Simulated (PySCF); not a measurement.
# C4H9BN2: runs on many settings

Aim: see how C4H9BN2 (`C=C(C#N)C[BH2-][NH3+]`) answers to the choice of functional, basis, grid and SCF options, and what happens with inputs that are wrong on purpose.

Computed with PySCF 2.14.0, with density-fitted response routines of our own, on a single molecule, in the gas phase or a continuum. Atoms count from 0, in the outputs and in this text.

## Step 1: The molecule as given

16 atoms, charge 0, multiplicity 1; geometry from: GFN2-xTB.

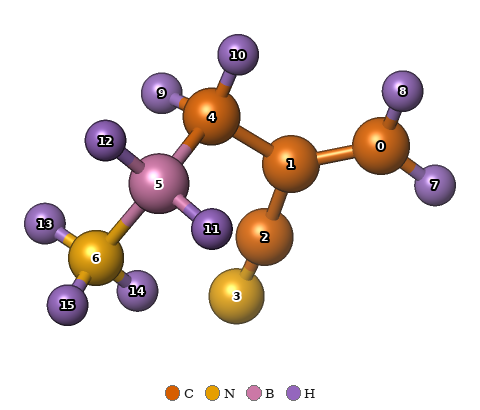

As it starts; carbon orange, nitrogen amber, boron pink, hydrogen purple, atoms numbered.

## Step 2: TDDFT and polarisability: KT3/def2-SVPD in dimethylsulfoxide

What the job is given:

```
{"job": {"kind": "uv", "xc": "KT3", "basis": "def2-SVPD", "solvent": "dimethylsulfoxide", "nstates": 6, "ntriplets": 2, "tda": false}, "charge": 0, "multiplicity": 1}
C      2.238929     0.480867    -0.710802
C      1.287445     0.019372     0.103816
C      1.276966     0.410142     1.459176
N      1.171519     0.697793     2.568854
C      0.141131    -0.851282    -0.292652
B     -1.298052    -0.051307    -0.274004
N     -1.724760     0.110418     1.303930
H      3.012175     1.148581    -0.368219
H      2.257492     0.203675    -1.750735
H      0.095583    -1.713376     0.379368
H      0.332759    -1.230125    -1.295970
H     -1.215821     1.053437    -0.708764
H     -2.158157    -0.698916    -0.780491
H     -1.906262    -0.804372     1.704600
H     -0.959769     0.550743     1.814490
H     -2.558776     0.683292     1.370960
```

Level: TDDFT KT3/def2-SVPD, vertical, IEF-PCM dimethylsulfoxide (non-equilibrium linear response), core orbitals frozen in the response.

Command:

```
$ OMP_NUM_THREADS=1 python probes_run.py task.json out
```

This one command runs all jobs of the session in turn.

The program printed:

```text
coarse grid: 13136 points
cycle   1  E = -296.5661752995  dE =  5.680e-01  |g| = 5.965e-01  |ddm| = 7.383e+00
cycle   2  E = -296.4065035351  dE =  1.597e-01  |g| = 9.995e-01  |ddm| = 3.619e+00
cycle   3  E = -296.6468989104  dE = -2.404e-01  |g| = 3.143e-01  |ddm| = 2.166e+00
cycle   4  E = -296.6705252726  dE = -2.363e-02  |g| = 6.395e-02  |ddm| = 5.399e-01
cycle   5  E = -296.6714885782  dE = -9.633e-04  |g| = 1.893e-02  |ddm| = 1.618e-01
cycle   6  E = -296.6715726265  dE = -8.405e-05  |g| = 6.220e-03  |ddm| = 5.051e-02
cycle   7  E = -296.6715801589  dE = -7.532e-06  |g| = 3.263e-03  |ddm| = 1.392e-02
cycle   8  E = -296.6715834058  dE = -3.247e-06  |g| = 4.522e-04  |ddm| = 6.773e-03
final grid: 126376 points
cycle   9  E = -296.6437339118  dE = -1.209e-04  |g| = 6.572e-03  |ddm| = 4.210e-01
cycle  10  E = -296.6437273474  dE =  6.564e-06  |g| = 8.223e-03  |ddm| = 3.590e-02
cycle  11  E = -296.6437446200  dE = -1.727e-05  |g| = 2.241e-03  |ddm| = 1.853e-02
cycle  12  E = -296.6437457155  dE = -1.096e-06  |g| = 6.520e-04  |ddm| = 3.387e-03
cycle  13  E = -296.6437458106  dE = -9.507e-08  |g| = 1.830e-04  |ddm| = 1.289e-03
cycle  14  E = -296.6437458180  dE = -7.427e-09  |g| = 7.267e-05  |ddm| = 3.956e-04
cycle  15  E = -296.6437458193  dE = -1.362e-09  |g| = 2.383e-05  |ddm| = 1.434e-04
cycle  16  E = -296.6437458195  dE = -1.536e-10  |g| = 5.066e-06  |ddm| = 4.609e-05
converged SCF energy = -296.6437458195

Static polarisability (au): isotropic 111.742, principal 85.235 113.222 136.769

Singlet excitations
state   eV       nm        f      main configurations
  1   4.7858    259.1   0.16286   H->L 0.76, H-2->L 0.13, H-1->L 0.09
  2   4.8507    255.6   0.01405   H-1->L 0.91
  3   5.6841    218.1   0.00212   H->L+1 1.00
  4   5.9365    208.9   0.00507   H->L+2 0.97
  5   6.0177    206.0   0.09997   H-2->L 0.58, H-3->L 0.27
  6   6.3277    195.9   0.09002   H-3->L 0.66, H-2->L 0.15, H-1->L+1 0.10

Triplet excitations (Tamm-Dancoff, eV): 3.3648 4.7828
```

Run time: 24 s. Hardware: 1 thread of Arm Neoverse V1, shared host; peak memory 0.77 GiB.

Frontier orbitals and where they lie:

```
orbital     eV                        atoms
 HOMO−3  -8.27    C4 22 %, N6 20 %, B5 13 %
 HOMO−2  -7.57    B5 17 %, C4 15 %, N3 14 %
 HOMO−1  -6.90  B5 36 %, H11 24 %, H12 17 %
   HOMO  -6.13    C0 26 %, C1 18 %, C4 16 %
   LUMO  -2.07    C0 30 %, C1 20 %, N3 20 %
 LUMO+1  -0.47     C2 34 %, N3 34 %, C1 6 %
 LUMO+2  -0.22  B5 28 %, H15 10 %, H13 10 %
```

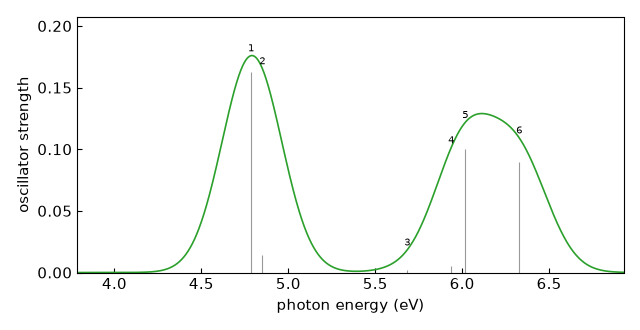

Absorption spectrum from the 6 singlet states computed; above the last one it falls off for lack of states. Lines are broadened to a width of 0.40 eV (Gaussian).

Further results of this job:

```
           property  computed
  dipole moment (D)      2.48
polarisability (Å³)     16.56
 HOMO–LUMO gap (eV)      4.06
      −ε(HOMO) (eV)      6.13
```

## Step 3: Excited states and response: PBE0/pcSseg-1

Settings changed since step 2:

```diff
@@ -1,2 +1,2 @@
-{"job": {"kind": "uv", "xc": "KT3", "basis": "def2-SVPD", "solvent": "dimethylsulfoxide", "nstates": 6, "ntriplets": 2, "tda": false}, "charge": 0, "multiplicity": 1}
+{"job": {"kind": "uv", "xc": "PBE0", "basis": "pcSseg-1", "nstates": 25, "ntriplets": 0, "tda": false, "grid": 3, "scf": {"conv": 1e-11}}, "charge": 0, "multiplicity": 1}
 C      2.238929     0.480867    -0.710802
```

Method: TDDFT PBE0/pcSseg-1, vertical, gas phase, core orbitals frozen in the response.

The program printed:

```text
final grid: 186600 points
cycle   1  E = -291.7126682233  dE =  7.994e-01  |g| = 5.137e-01  |ddm| = 3.542e+00
cycle   2  E = -291.6506580242  dE =  6.201e-02  |g| = 7.730e-01  |ddm| = 1.253e+00
cycle   3  E = -291.7758819222  dE = -1.252e-01  |g| = 2.182e-01  |ddm| = 7.212e-01
cycle   4  E = -291.7866045668  dE = -1.072e-02  |g| = 4.858e-02  |ddm| = 2.002e-01
cycle   5  E = -291.7871453033  dE = -5.407e-04  |g| = 1.126e-02  |ddm| = 5.135e-02
cycle   6  E = -291.7871759408  dE = -3.064e-05  |g| = 2.025e-03  |ddm| = 1.144e-02
cycle   7  E = -291.7871768744  dE = -9.337e-07  |g| = 5.869e-04  |ddm| = 2.608e-03
cycle   8  E = -291.7871769400  dE = -6.556e-08  |g| = 3.106e-04  |ddm| = 7.665e-04
cycle   9  E = -291.7871769653  dE = -2.527e-08  |g| = 5.893e-05  |ddm| = 3.284e-04
cycle  10  E = -291.7871769661  dE = -8.672e-10  |g| = 1.550e-05  |ddm| = 6.023e-05
cycle  11  E = -291.7871769662  dE = -5.298e-11  |g| = 4.461e-06  |ddm| = 1.851e-05
cycle  12  E = -291.7871769662  dE = -5.684e-12  |g| = 1.845e-06  |ddm| = 5.499e-06
converged SCF energy = -291.7871769662

Static polarisability (au): isotropic 70.769, principal 50.519 73.380 88.408

Singlet excitations
state   eV       nm        f      main configurations
  1   5.6323    220.1   0.22594   H->L 0.89, H-2->L 0.08
  2   5.8953    210.3   0.00382   H-1->L 0.98
  3   6.4520    192.2   0.00485   H->L+2 0.63, H->L+1 0.25
  4   6.6497    186.5   0.06296   H-2->L 0.55, H->L+1 0.19, H-4->L 0.08
  5   6.7246    184.4   0.02245   H->L+1 0.54, H->L+2 0.32, H-2->L 0.09
  6   7.0945    174.8   0.04671   H-3->L 0.55, H-4->L 0.21, H-2->L 0.14
  7   7.3200    169.4   0.00322   H-1->L+1 0.98
  8   7.5255    164.8   0.00666   H-4->L 0.56, H-3->L 0.30, H-5->L 0.08
  9   7.8140    158.7   0.00921   H-5->L 0.51, H-1->L+2 0.29
 10   7.8835    157.3   0.00806   H-1->L+2 0.65, H-5->L 0.22
 11   7.9161    156.6   0.00910   H->L+3 0.74, H->L+4 0.19
 12   8.0343    154.3   0.00456   H-2->L+2 0.41, H-2->L+1 0.21, H-5->L 0.12
 13   8.1997    151.2   0.01484   H->L+4 0.70, H->L+3 0.14
 14   8.2047    151.1   0.01953   H-2->L+1 0.54, H-6->L 0.24
 15   8.2518    150.3   0.00438   H-6->L 0.35, H-2->L+2 0.25, H-2->L+1 0.13
 16   8.5847    144.4   0.01116   H->L+5 0.81
 17   8.6929    142.6   0.01303   H-1->L+3 0.79, H-7->L 0.14
 18   8.7439    141.8   0.03746   H-7->L 0.68, H-1->L+3 0.16
 19   8.9147    139.1   0.09753   H->L+6 0.83
 20   9.0162    137.5   0.00976   H-3->L+1 0.84
 21   9.1781    135.1   0.00388   H-1->L+4 0.91
 22   9.2625    133.9   0.09971   H-3->L+2 0.34, H-5->L+2 0.13, H-8->L 0.11
 23   9.3421    132.7   0.07521   H-8->L 0.43, H-4->L+1 0.20, H->L+7 0.09
 24   9.3724    132.3   0.05752   H->L+7 0.48, H-4->L+1 0.20
 25   9.4013    131.9   0.02531   H->L+7 0.34, H-8->L 0.22, H-4->L+1 0.16
```

It took 40 s on 1 thread of Arm Neoverse V1, shared host; peak memory 0.84 GiB.

In short: HOMO -7.23 eV, LUMO -1.10 eV; lowest singlet 5.63 eV.

## Step 4: Shielding tensors: PBE0/pcSseg-1

Settings changed since step 3:

```diff
@@ -1,2 +1,2 @@
-{"job": {"kind": "uv", "xc": "PBE0", "basis": "pcSseg-1", "nstates": 25, "ntriplets": 0, "tda": false, "grid": 3, "scf": {"conv": 1e-11}}, "charge": 0, "multiplicity": 1}
+{"job": {"kind": "nmr", "xc": "PBE0", "basis": "pcSseg-1", "pop": false, "gauge": [10, 10, 10], "scf": {"max_cycle": 86}}, "charge": 0, "multiplicity": 1}
 C      2.238929     0.480867    -0.710802
```

Level: common gauge origin PBE0/pcSseg-1 NMR shielding, non-relativistic, gas phase.

The program printed:

```text
final grid: 126376 points
cycle   1  E = -291.7126662264  dE =  7.994e-01  |g| = 5.137e-01  |ddm| = 3.542e+00
cycle   2  E = -291.6506570397  dE =  6.201e-02  |g| = 7.729e-01  |ddm| = 1.253e+00
cycle   3  E = -291.7758801614  dE = -1.252e-01  |g| = 2.182e-01  |ddm| = 7.212e-01
cycle   4  E = -291.7866027670  dE = -1.072e-02  |g| = 4.858e-02  |ddm| = 2.002e-01
cycle   5  E = -291.7871434996  dE = -5.407e-04  |g| = 1.126e-02  |ddm| = 5.135e-02
cycle   6  E = -291.7871741368  dE = -3.064e-05  |g| = 2.025e-03  |ddm| = 1.144e-02
cycle   7  E = -291.7871750705  dE = -9.337e-07  |g| = 5.868e-04  |ddm| = 2.608e-03
cycle   8  E = -291.7871751360  dE = -6.555e-08  |g| = 3.106e-04  |ddm| = 7.664e-04
cycle   9  E = -291.7871751613  dE = -2.527e-08  |g| = 5.894e-05  |ddm| = 3.284e-04
cycle  10  E = -291.7871751622  dE = -8.662e-10  |g| = 1.550e-05  |ddm| = 6.023e-05
converged SCF energy = -291.7871751622

GIAO shielding tensors (ppm)
atom      isotropic    diamagn.    paramagn.     s11        s22        s33       span
  0 C      106.304     537.753    -431.449   -145.151    208.378    255.686    400.837
  1 C       56.315     449.659    -393.344    -44.891     35.598    178.237    223.128
  2 C      121.237     681.233    -559.996    -27.619     37.401    353.930    381.548
  3 N      178.038    1197.089   -1019.051      1.203    189.918    342.992    341.789
  4 C       46.772    -205.901     252.672    -69.893     -5.785    215.994    285.887
  5 B       30.701    -200.585     231.286    -52.928    -13.873    158.904    211.832
  6 N      215.561     335.563    -120.003     77.540    240.055    329.087    251.547
  7 H      200.348    1091.692    -891.344    -20.232    236.011    385.264    405.497
  8 H      -78.771    -618.683     539.912   -276.358   -100.385    140.429    416.787
  9 H      -67.096    -462.064     394.968   -221.778   -132.462    152.952    374.729
 10 H     -150.968   -1033.091     882.123   -332.773   -206.013     85.882    418.655
 11 H       30.932      97.533     -66.600   -110.797     10.928    192.666    303.464
 12 H     -179.391   -1114.374     934.983   -306.436   -277.999     46.262    352.699
 13 H      -79.930    -627.383     547.453   -259.036   -144.830    164.077    423.113
 14 H      213.589    1266.980   -1053.391     33.074    281.523    326.170    293.096
 15 H      -17.824    -250.702     232.879   -206.306    -47.583    200.418    406.724
```

It took 10 s on 1 thread of Arm Neoverse V1, shared host; peak memory 0.98 GiB.

The run ended normally, but its values are not to be used for the molecule: a common gauge origin replaces GIAOs, so the shieldings depend on where the origin lies.

[end of part 1 of 2]
